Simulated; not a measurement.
# C: single-point calculation

The run: single-point calculation of C (C2/m, 2 atoms in the cell). Method and program: DFT, PBE, plane waves, PAW, Ueff = 4 eV on C f.

The structure was made by a generator, so it may or may not be a known phase.

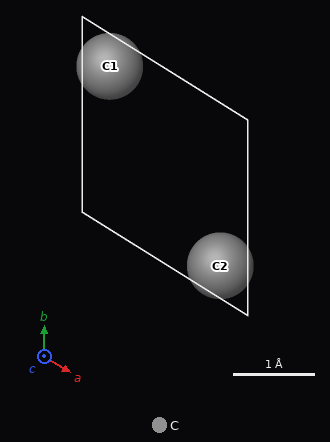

Fig. 1: The input geometry (ball-and-stick view of the cell of the calculation, along the c axis; atoms are numbered from 1 in the order of the input). Near neighbours in the crystal (not all of them lie inside the picture): C has 3 C at 1.42 Å.

Input
```yaml
crystal:
  lattice:
    - [1.2330394143, -2.1357016968, -0.0061763227]
    - [1.2330394143, 2.1357016968, -0.0061763227]
    - [-1.1933444481, 0.0, 4.1769141291]
  atoms:
    - { symbol: C, position: [0.1666726215, 0.8333273785, 0.5] }
    - { symbol: C, position: [0.8333273785, 0.1666726215, 0.5] }
basis:
  ecutwfc: 420
kpoints:
  mp_grid: { grid: [26, 26, 14] }
hamiltonian:
  xc: pbe
  hubbard: { sites: [{ species: C, l: f, u_eff: 4.0 }] }
scf:
  occupations: { method: gaussian, width: 0.1 }
  max_iter: 50
output:
  forces: true
  eigenvalues: true
  stress: true
```

Machine: 1 thread of Arm Neoverse V2, 24 GiB of memory available, shared host.

Run as:
```bash
dft run input.yaml --threads 1 --pin off --max-ram 2560MiB --backend cpu --events-out ev --progress --plain --runs-dir out
```

What the program printed
```
Error: inconsistent input (hamiltonian.hubbard.sites[].l, hamiltonian.hubbard.sites[].shell): the file of C doesn't list 4f, and it can't be added: PBE doesn't bind the shell 4f of the free atom, whose level lies at +1.13 eV. Type an atom or ion with it (hamiltonian.pseudopotentials.projection_atoms), take another file or name another shell
```

Outcome

| quantity | value |
| --- | --- |
| outcome | refused by the program |
| space group (tolerance 0.01 Å) | C2/m (12) |

Diagnosis

This input holds a deliberate fault: a U on a shell that isn't there (`hamiltonian.hubbard`). The program refused the input: “inconsistent input (hamiltonian.hubbard.sites[].l, hamiltonian.hubbard.sites[].shell): the file of C doesn't list 4f, and it can't be added: PBE doesn't bind the shell 4f of the free atom, whose level lies at +1.13 eV …”

Timing: the run behind this (2 atoms in its input) lasted 0.05 s of wall time on one thread of Arm Neoverse V2. The machine was shared, so the time is rough. The program was a development build.
